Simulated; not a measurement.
# 1T-MgF₂ bilayer: how its atoms lie

1T-MgF₂ bilayer; a = 3.094 Å in the plane. Cell and atoms were relaxed with PBE with D3(BJ) dispersion.

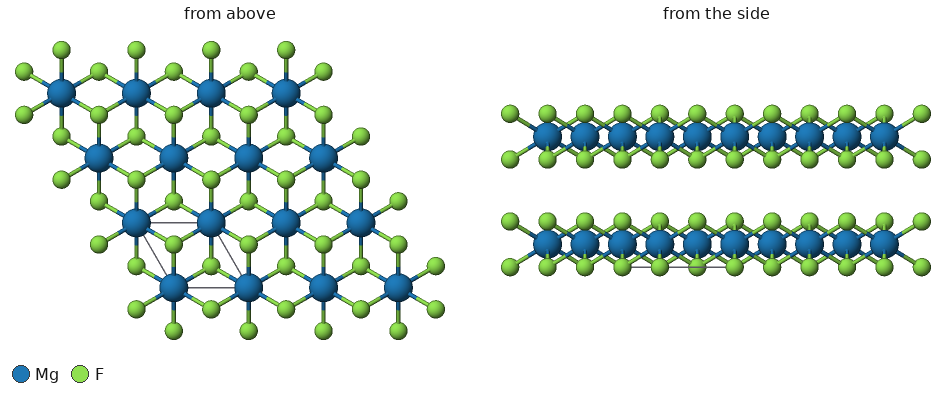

Two layers lie on one another. The gap between them, from the highest nuclei of one to the lowest of the next, measures 2.56 Å, and no bonds cross it. The closest atoms on its two sides are 3.12 Å apart. Each Mg has six F neighbours, 2.02 Å away, at the corners of a distorted octahedron. Seen from above, the upper and lower neighbours of Mg show at different places, turned by about 60°, which tells the octahedron from a prism.

The run (cell relaxation, PBE-D3(BJ), MgF2, 6 atoms, k-mesh 12×12×1, cutoff 420 eV) took 14 s on 4 threads of Intel Xeon Platinum 8375C at 2.90GHz (Ice Lake), shared host.
